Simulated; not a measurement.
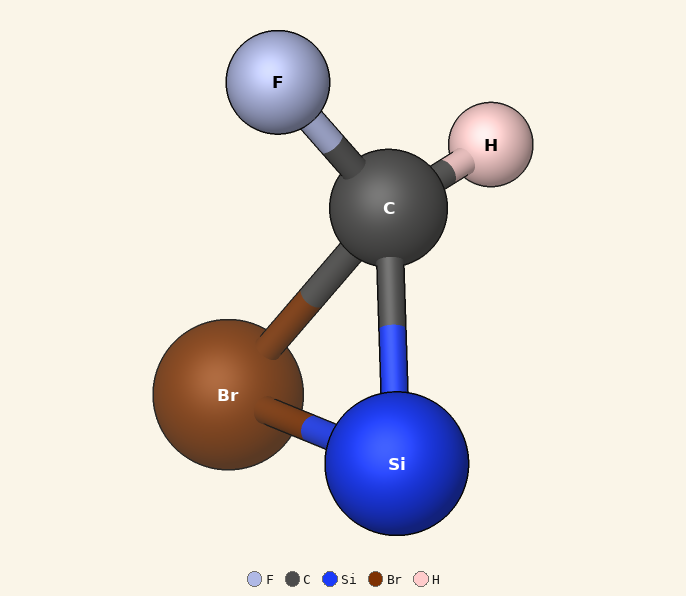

The species has charge +1 and is a spin singlet. The computed structure is the end point of a PBE0-D4/def2-TZVP optimisation. No frequency run is at hand to confirm it as a minimum. Properties computed with RKS PBE0-D4/def2-TZVPP.

### Give the HOMO energy (Kohn–Sham orbital) at this level.

−13.86 eV.

### Give the HOMO–LUMO gap at this level.

4.78 eV.

A run of the PBE0-D4/def2-TZVPP calculation behind this (5 atoms in its input) took 3.6 s (wall time) on 2 threads of Intel Xeon Platinum 8259CL. The host was shared with other jobs. The program was a development build.
